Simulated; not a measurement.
HF: several calculations on one system

Part 1: Relaxation

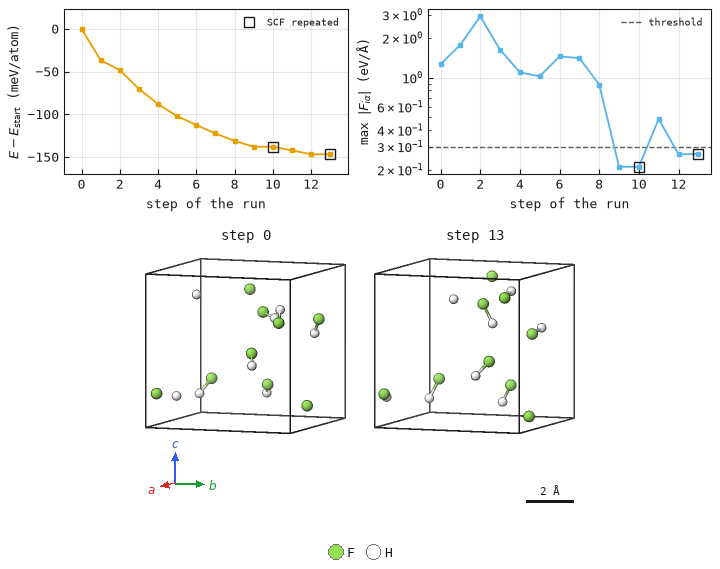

First and last geometry of a relaxation of an amorphous cell of composition HF, with the history of the run. A ball-and-stick model of the cell of the calculation, seen slightly off an axis.

The cell holds 8 HF. The run prepares the start of a later molecular dynamics calculation, from a guessed geometry.

Computed with DFT r2SCAN-D3(BJ), scalar-relativistic, plane waves, PAW. (plane-wave cutoff 500 eV; k-point mesh 1 × 1 × 1; occupations fermi dirac; smearing width 0.05 eV; no spin polarisation; atoms relaxed in a fixed cell; force threshold 0.3 eV/Å; at most 15 steps)

> Did the run converge, and what did it change?

It converged. An H atom moves most: 1.25 Å along [−2 3 −1]. By element the largest moves are H 1.25 Å, F 1.17 Å. The lattice vectors keep their values. Among the contacts that change: F–H 0.934 → 0.952 Å. Over 11 accepted moves (13 points after the start) the energy falls by 147 meV per atom. The largest force component left free by the constraints goes from 1.3 to 0.26 eV/Å. 2 steps only repeated the SCF at the same geometry. The forces were under the threshold at step 9 (counted from 0), but the run went on from there. The run took 4.9 min on 1 thread of Arm Neoverse V1, on a shared host, peak memory 0.86 GiB.

```tsv
step	E − E(0), meV/atom	largest force component, eV/Å	note
0	0.00	1.2655	
1	-36.77	1.7761	
2	-48.28	2.9128	
3	-70.24	1.6243	
4	-88.12	1.0956	
5	-102.21	1.0220	
6	-112.59	1.4494	
7	-122.46	1.4041	
8	-131.16	0.8850	
9	-137.99	0.2106	
10	-137.99	0.2108	same geometry, SCF repeated
11	-142.27	0.4855	
12	-146.80	0.2621	
13	-146.80	0.2639	same geometry, SCF repeated
```

Limits of the set-up: the periodic images lie only 6.7 Å apart, so the values are limited by the cell's size.

Part 2: Dynamics

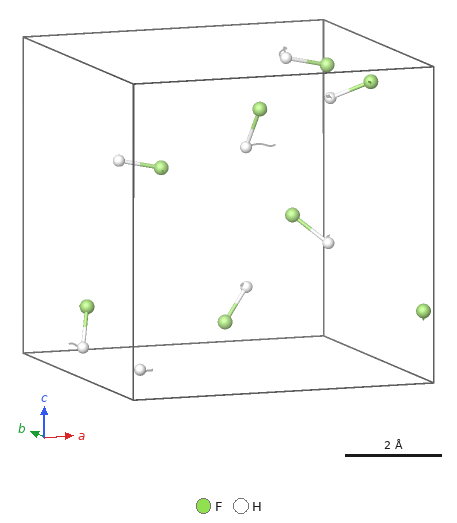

Molecular dynamics of a periodic cell with 8 HF at 0.888 g/cm³, 20 fs long. Lines trace each atom's path, in the colour of its element; spheres stand at the starting positions. Seen slightly off an axis in the simulation cell.

All numbers below come from an electronic-structure code, DFT r2SCAN-D3(BJ), scalar-relativistic, plane waves, PAW. Settings: plane-wave cutoff 500 eV; k-point mesh 1 × 1 × 1; Fermi-Dirac smearing 0.05 eV; Langevin thermostat (NVT); set temperature 500 K; time step 0.5 fs; friction 0.02 per fs.

Input file:
```yaml
crystal:
  lattice:
    - [6.688374, 0.0, 0.0]
    - [0.0, 6.688374, 0.0]
    - [0.0, 0.0, 6.688374]
  atoms:
    - { symbol: F, position: [0.64814025, -0.06580959, 0.07279905] }
    - { symbol: H, position: [0.73622609, -0.01939394, 0.17217988] }
    - { symbol: F, position: [0.41046753, 0.86600217, 0.58388238] }
    - { symbol: H, position: [0.27468171, 0.87937535, 0.61167498] }
    - { symbol: F, position: [0.97079788, 0.88870081, 0.87535132] }
    - { symbol: H, position: [0.83183481, 0.88167082, 0.90594713] }
    - { symbol: F, position: [0.06016048, 0.58390099, 0.20553535] }
    - { symbol: H, position: [0.02003512, 0.51149838, 0.08934266] }
    - { symbol: F, position: [-0.01273718, 0.05937511, 0.21918801] }
    - { symbol: H, position: [0.0246215, 0.00587999, 0.09406386] }
    - { symbol: F, position: [0.64718524, 0.61660045, 0.79374883] }
    - { symbol: H, position: [0.62151041, 0.67185987, 0.66622904] }
    - { symbol: F, position: [0.79093748, 0.71209104, 0.43651553] }
    - { symbol: H, position: [0.88983909, 0.65617035, 0.35066703] }
    - { symbol: F, position: [0.94016189, 0.40831104, 0.89528509] }
    - { symbol: H, position: [0.83263738, 0.48230237, 0.83850826] }
basis:
  ecutwfc: 500.0
kpoints:
  mp_grid: { grid: [1, 1, 1] }
hamiltonian:
  xc: r2scan
  dispersion: d3bj
scf:
  occupations: { method: fermi_dirac, width: 0.05 }
  lower_state_search: "off"
md:
  timestep: 0.5
  n_steps: 40
  ensemble: nvt_langevin
  temperature: 500.0
  initial_velocities: maxwell_boltzmann
  seed: 321567
  friction: 0.02
```

Launched with:
```bash
dft run input.yaml --threads 1 --pin off --max-ram 3072MiB --backend cpu --events-out ev --progress --plain --runs-dir out
```

Q: How do the atoms move?

A: Root-mean-square distances from the starting positions over the second half, with the common drift of all atoms taken out: H 0.26 Å, F 0.14 Å. The heavy atoms stay within a fraction of a molecule's size of their starting places; so short a run doesn't tell a liquid from a solid. Over the second half the temperature averages 408 K (spread ±30 K). The potential energy in the second half lies on average 17.9 meV per atom above the first frame.

Limits of the set-up: the periodic images lie only 6.7 Å apart, so the values are limited by the cell's size.

Cost: 13 min on 1 thread of Arm Neoverse V1, with other jobs on the host, peak memory 0.86 GiB.

Part 3: Dynamics

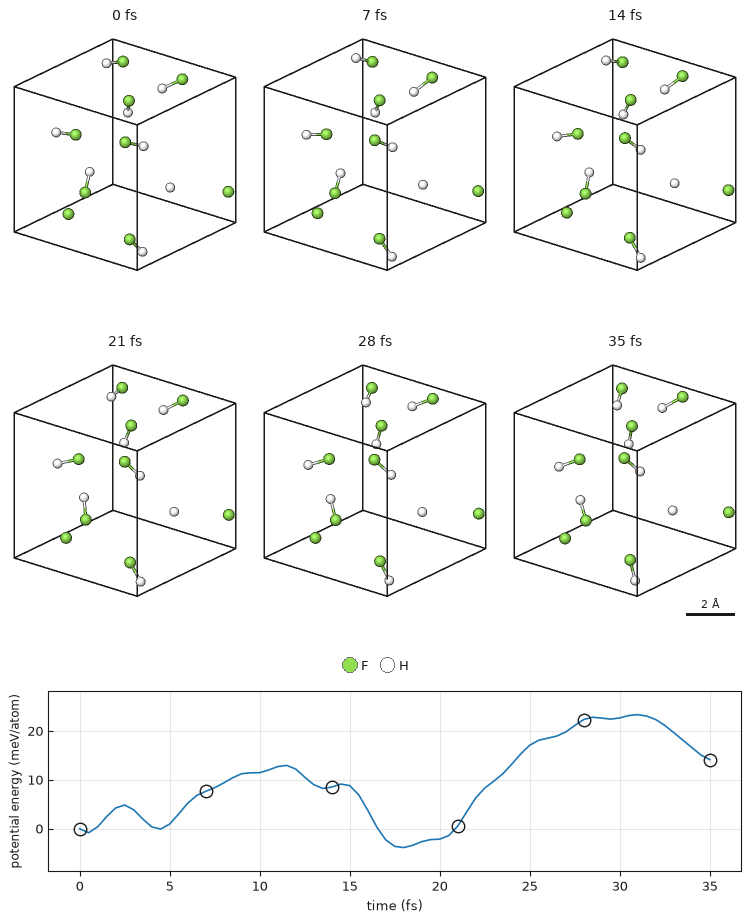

First-principles dynamics of a periodic cell with 8 HF at 0.888 g/cm³, 35 fs long. It starts from the last geometry of an earlier run, with fresh velocities. Frames and the history of the run. A ball-and-stick model of the simulation cell, seen from a free direction.

These are results of DFT r2SCAN-D3(BJ), scalar-relativistic, plane waves, PAW, not measurements. Settings: plane-wave cutoff 500 eV; k-point mesh 1 × 1 × 1; Fermi-Dirac smearing 0.05 eV; Langevin thermostat (NVT); set temperature 500 K; time step 0.5 fs; friction 0.005 per fs.

Input file:
```yaml
crystal:
  lattice:
    - [6.688374, 0.0, 0.0]
    - [0.0, 6.688374, 0.0]
    - [0.0, 0.0, 6.688374]
  atoms:
    - { symbol: F, position: [0.64955528, -0.05594518, 0.07310676] }
    - { symbol: H, position: [0.72856325, -0.02912482, 0.18276013] }
    - { symbol: F, position: [0.41446959, 0.8326964, 0.57737546] }
    - { symbol: H, position: [0.29690658, 0.89703208, 0.61482769] }
    - { symbol: F, position: [0.97149341, 0.89429446, 0.88213377] }
    - { symbol: H, position: [0.8393572, 0.92230419, 0.90612605] }
    - { symbol: F, position: [0.05405812, 0.60222861, 0.21074673] }
    - { symbol: H, position: [-0.00891039, 0.52673951, 0.10541079] }
    - { symbol: F, position: [-0.00213124, 0.05864481, 0.19743016] }
    - { symbol: H, position: [0.08165436, 0.02157863, 0.09447167] }
    - { symbol: F, position: [0.66603491, 0.60132731, 0.78967191] }
    - { symbol: H, position: [0.72352359, 0.65615214, 0.6754285] }
    - { symbol: F, position: [0.78801172, 0.72983168, 0.43021275] }
    - { symbol: H, position: [0.9135664, 0.68057456, 0.37481654] }
    - { symbol: F, position: [0.93613555, 0.3837007, 0.9061067] }
    - { symbol: H, position: [0.83112076, 0.46318791, 0.85647972] }
basis:
  ecutwfc: 500.0
kpoints:
  mp_grid: { grid: [1, 1, 1] }
hamiltonian:
  xc: r2scan
  dispersion: d3bj
scf:
  occupations: { method: fermi_dirac, width: 0.05 }
  lower_state_search: "off"
md:
  timestep: 0.5
  n_steps: 70
  ensemble: nvt_langevin
  temperature: 500.0
  initial_velocities: maxwell_boltzmann
  seed: 704870
  friction: 0.005
```

Command:
```bash
dft run input.yaml --threads 1 --pin off --max-ram 3072MiB --backend cpu --events-out ev --progress --plain --runs-dir out
```

### Describe the run.

Over the second half the temperature averages 422 K (spread ±85 K). The potential energy still changes at the end, so equilibrium isn't shown. The potential energy in the second half lies on average 13.1 meV per atom above the first frame. In the second half of the run the atoms are, in the root-mean-square, this far from where they began (common drift taken out): H 0.43 Å, F 0.20 Å. The heavy atoms stay within a fraction of a molecule's size of their starting places; so short a run doesn't tell a liquid from a solid.

Limits of the set-up: the periodic images lie only 6.7 Å apart, so the values are limited by the cell's size.
